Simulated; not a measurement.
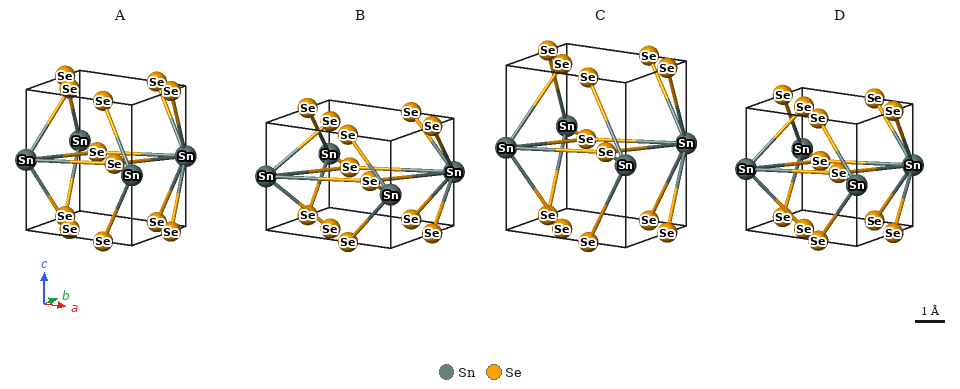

4 geometries from one relaxation of a crystal of SnSe$_{5}$ (a generated structure, set up in P-62m) (coarse preliminary run), in shuffled order. The picture is a ball-and-stick view of the cell of the calculation, seen slightly off an axis.

The calculation used DFT PBE, scalar-relativistic, plane waves, PAW. Set-up: plane-wave cutoff 420 eV; k-point mesh 3 × 3 × 4; occupations gaussian; smearing width 0.1 eV; no spin polarisation; cell and atoms relaxed; force threshold 0.04 eV/Å; at most 70 steps.

> Put them in the order of the run, from the start to the converged end.

C, A, D, B. They are steps 0, 3, 6, 15, at +4.507 eV per cell of the calculation, +1.593 eV per cell of the calculation, +0.365 eV per cell of the calculation relative to the last. Over 12 accepted moves (15 points after the start) the energy falls by 4.507 eV per cell of the calculation. Largest force component: 0.66 eV/Å at the start, 0.037 eV/Å at the end. The pressure goes from −9.04 to −0.23 GPa. The line search rejected the trial steps at points 8, 12 of the run, counted from 0. The SCF was repeated once at an unchanged geometry on a basis and grid sized afresh for the cell, which shifted the energy by 1.6 meV per cell of the calculation at most. The largest moves relative to the cell, 0.21 Å, are those of Se atoms. Sn stays in place. The volume changes by −29.2 %, with a = b 6.399 → 6.672 Å (+4.3 %), c 5.797 → 3.778 Å (−34.8 %). Some distances before and after: Se–Se 3.643 → 2.895 Å, Se–Sn 3.518 → 2.965 Å, Se–Sn 3.694 → 3.852 Å. The space group stays P-62m (No. 189).

Limits of the set-up: without a dispersion correction the spacing of layers or molecules that only dispersion holds together is unreliable.

Run time: a run of the PBE cell relaxation behind this (6 atoms in its input) needed 1.8 min of wall time on one thread of Intel Xeon Platinum 8488C (Sapphire Rapids), with a peak memory of 0.52 GiB. Command: `dft run input.yaml --threads 1 --pin off --max-ram 2560MiB --backend cpu --events-out ev --progress --plain --runs-dir out`. The host was shared, and the program was a development build.
